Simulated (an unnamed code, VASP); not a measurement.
**Cross-check of VCo35 between VASP and the unnamed code**

One calculation is typed for both programs; each brings its own data sets and cutoff. How far apart do they land? The structure shown is the end of the VASP relaxation below.

Calculated with the unnamed code; plane waves, with VASP 6.6.1 beside it; single point at PBEsol.

### Step 1. Starting point

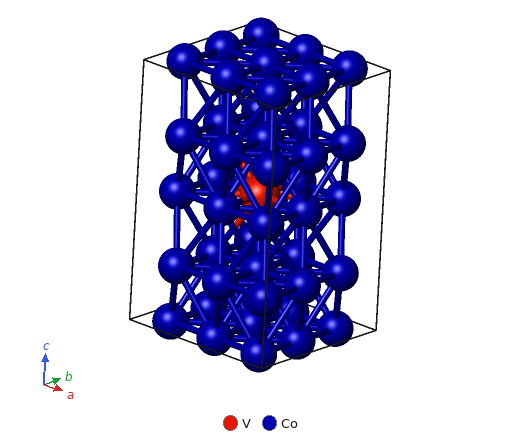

Start, viewed slightly off an axis; vanadium red, cobalt blue. Some periodic images of atoms are drawn too.

The cell holds 36 atoms: 1 V and 35 Co. Cell: a = 7.359 Å, b = 7.359 Å, c = 7.912 Å, α = 90.0°, β = 90.0°, γ = 120.0°. It derives from Co. Nearest the centre at fractional (0.000, 0.000, 0.000): V1 at 0.00 Å, Co36 at 2.45 Å, Co35 at 2.45 Å, Co20 at 2.45 Å, Co19 at 2.45 Å, Co24 at 2.45 Å, Co23 at 2.45 Å, Co7 at 2.47 Å.

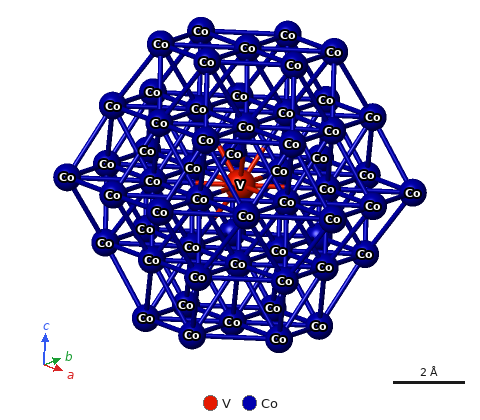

The atoms within 5 Å of the centre.

### Step 2. VASP: relaxation, PBEsol

This run makes the geometry at which the two programs are then compared.

Lines of VASP's logs that name or quote its potential files are left out.

INCAR

```
SYSTEM = VCo35
PREC = Normal
ENCUT = 300
EDIFF = 1E-05
NELM = 120
ISMEAR = 1
SIGMA = 0.2
LREAL = Auto
ALGO = Fast
GGA = PS
NBANDS = 234
ISPIN = 2
MAGMOM = 2 2 2 2 2 2 2 2 2 2 2 2 2 2 2 2 2 2 2 2 2 2 2 2 2 2 2 2 2 2 2 2 2 2 2 2
LASPH = .TRUE.
LMAXMIX = 4
LORBIT = 11
LWAVE = .FALSE.
LCHARG = .TRUE.
KPAR = 4
NCORE = 2
IBRION = 2
NSW = 50
ISIF = 2
EDIFFG = -0.03
POTIM = 0.4
MAXMIX = 40
ISYM = 2
```

POSCAR

```
VCo35
1.0
    7.3594550337      0.0000000000      0.0000000000
   -3.6797275170      6.3734750172      0.0000000000
    0.0000000000      0.0000000000      7.9121717524
V Co
1 35
Direct
    0.0000000000      0.0000000000      0.0000000000
    0.0000000000      0.0000000000      0.5000000000
    0.0000000000      0.3333333300      0.0000000000
    0.0000000000      0.3333333300      0.5000000000
    0.0000000000      0.6666666700      0.0000000000
    0.0000000000      0.6666666700      0.5000000000
    0.3333333300      0.0000000000      0.0000000000
    0.3333333300      0.0000000000      0.5000000000
    0.3333333300      0.3333333300      0.0000000000
    0.3333333300      0.3333333300      0.5000000000
    0.3333333300      0.6666666700      0.0000000000
    0.3333333300      0.6666666700      0.5000000000
    0.6666666700      0.0000000000      0.0000000000
    0.6666666700      0.0000000000      0.5000000000
    0.6666666700      0.3333333300      0.0000000000
    0.6666666700      0.3333333300      0.5000000000
    0.6666666700      0.6666666700      0.0000000000
    0.6666666700      0.6666666700      0.5000000000
    0.1111111100      0.2222222200      0.2500000000
    0.1111111100      0.2222222200      0.7500000000
    0.1111111100      0.5555555600      0.2500000000
    0.1111111100      0.5555555600      0.7500000000
    0.1111111100      0.8888888900      0.2500000000
    0.1111111100      0.8888888900      0.7500000000
    0.4444444400      0.2222222200      0.2500000000
    0.4444444400      0.2222222200      0.7500000000
    0.4444444400      0.5555555600      0.2500000000
    0.4444444400      0.5555555600      0.7500000000
    0.4444444400      0.8888888900      0.2500000000
    0.4444444400      0.8888888900      0.7500000000
    0.7777777800      0.2222222200      0.2500000000
    0.7777777800      0.2222222200      0.7500000000
    0.7777777800      0.5555555600      0.2500000000
    0.7777777800      0.5555555600      0.7500000000
    0.7777777800      0.8888888900      0.2500000000
    0.7777777800      0.8888888900      0.7500000000
```

KPOINTS

```
Automatic mesh
0
Gamma
5 5 4
0 0 0
```

The projector-augmented-wave data sets are V and Co (PBE family, release 64).

Started as:

```bash
mpirun -np 8 vasp_std
```

Numbers of over 12 decimals in the logs are rounded to 6 here.

What it wrote:

```text
[banner, memory and clock lines left out]
running    8 mpi-ranks, on    1 nodes
[...]
|                                                                             |
|               ----> ADVICE to this user running VASP <----                  |
|                                                                             |
|     You enforced a specific xc type in the INCAR file but a different       |
|     [... a line on the potential file left out ...]
|     I HOPE YOU KNOW WHAT YOU ARE DOING!                                     |
|                                                                             |

 LDA part: xc-table for (Slater+PW92), standard interpolation
 POSCAR, INCAR and KPOINTS ok, starting setup
[...]
entering main loop
       N       E                     dE             d eps       ncg     rms          rms(c)
DAV:   1     0.210628961302E+04    0.21063E+04   -0.86574E+04 14264   0.123E+03
DAV:   2    -0.702308008304E+02   -0.21765E+04   -0.20097E+04 14040   0.312E+02
DAV:   3    -0.314720386559E+03   -0.24449E+03   -0.19590E+03 14042   0.132E+02
DAV:   4    -0.324517986073E+03   -0.97976E+01   -0.96372E+01 14986   0.326E+01
[...]
RMM:  25    -0.281221750920E+03   -0.91279E-04   -0.21718E-04 14729   0.426E-02    0.172E-01
RMM:  26    -0.281221695457E+03    0.55464E-04   -0.14636E-04 14020   0.383E-02    0.702E-02
RMM:  27    -0.281221692073E+03    0.33832E-05   -0.62421E-05 12717   0.189E-02
   1 F= -.28122169E+03 E0= -.28123413E+03  d E =-.281222E+03  mag=    51.6328
[... from here on, the cycles between the ionic steps are left out ...]
   2 F= -.28124079E+03 E0= -.28125308E+03  d E =-.190972E-01  mag=    51.6195
   3 F= -.28124359E+03 E0= -.28125578E+03  d E =-.218942E-01  mag=    51.6219
   4 F= -.28124434E+03 E0= -.28125657E+03  d E =-.753671E-03  mag=    51.6230
 trial-energy change:   -0.000754  1 .order   -0.000701   -0.001016   -0.000386
 step:   1.5084(harm=  1.7848)  dis= 0.00227  next Energy=  -281.244413 (dE=-0.827E-03)
 reached required accuracy - stopping structural energy minimisation
```

From OUTCAR (step 2):

```text
  Total        2.0650603      2.0650603      1.1702487     -0.0000000      0.0000000      0.0000000
  in kB        8.9150887      8.9150887      5.0520903     -0.0000000      0.0000000      0.0000000
  external PRESSURE =       7.6274226 kB  Pullay stress =       0.0000000 kB

 POSITION                                       TOTAL-FORCE (eV/Angst)
 -----------------------------------------------------------------------------------
     -0.00000      0.00000      7.91217         0.000000     -0.000000     -0.000000
     -0.00000      0.00000      3.95609         0.000000     -0.000000     -0.000000
      6.12595      2.13528      7.91217         0.012073      0.000388     -0.000000
      6.12962      2.12595      3.95609        -0.014721      0.002836     -0.000000
      4.91218      4.23759      7.91217         0.006372      0.010262     -0.000000
      4.90594      4.24543      3.95609        -0.004905     -0.014167     -0.000000
      2.46596      0.00061      7.91217        -0.005701     -0.010649     -0.000000
      2.45605      0.00209      3.95609         0.009816      0.011331     -0.000000
      1.23351      2.13528      7.91217        -0.012073      0.000388     -0.000000
      1.22984      2.12595      3.95609         0.014721      0.002836     -0.000000
     -0.00000      4.24898      7.91217         0.000000     -0.000000     -0.000000
     -0.00000      4.24898      3.95609         0.000000     -0.000000     -0.000000
      4.89350      0.00061      7.91217         0.005701     -0.010649     -0.000000
      4.90341      0.00209      3.95609        -0.009816      0.011331     -0.000000
[...]
-----------------------------------------------------------------------------------
    total drift:                               -0.000060      0.000035      0.000000

  FREE ENERGIE OF THE ION-ELECTRON SYSTEM (eV)
  ---------------------------------------------------
  free  energy   TOTEN  =      -281.2443399819 eV

  energy  without entropy=     -281.2810342979  energy(sigma->0) =     -281.25657142

 reached required accuracy - stopping structural energy minimisation

 magnetization (x)
# of ion       s       p       d       tot
------------------------------------------
    1       -0.040  -0.093  -1.088  -1.221
    2       -0.014  -0.048   1.632   1.570
    3       -0.012  -0.050   1.492   1.430
    4       -0.015  -0.050   1.640   1.575
    5       -0.012  -0.050   1.492   1.430
    6       -0.015  -0.050   1.640   1.575
    7       -0.012  -0.050   1.492   1.430
    8       -0.015  -0.050   1.640   1.575
    9       -0.012  -0.050   1.492   1.430
   10       -0.015  -0.050   1.640   1.575
   11       -0.014  -0.048   1.605   1.543
   12       -0.012  -0.050   1.672   1.610
   13       -0.012  -0.050   1.492   1.430
[...]
--------------------------------------------------
tot         -0.502  -1.812  54.101  51.787

[... 1 further part left out ...]
```

(Continued in part 2 of 2.)

[Lines on the potential files, build, host, timing and source positions are cut from VASP's logs without a mark.]

[Logs are printed without paths, hosts, clocks, repeated set-up lines and the standing remarks that a program may print on its own settings, such as how far it seeks lower states.]

[Hosts, paths, dates, database ids (printed as entryN), source tags and the programs' standing remarks are cut or masked in the printed files.]
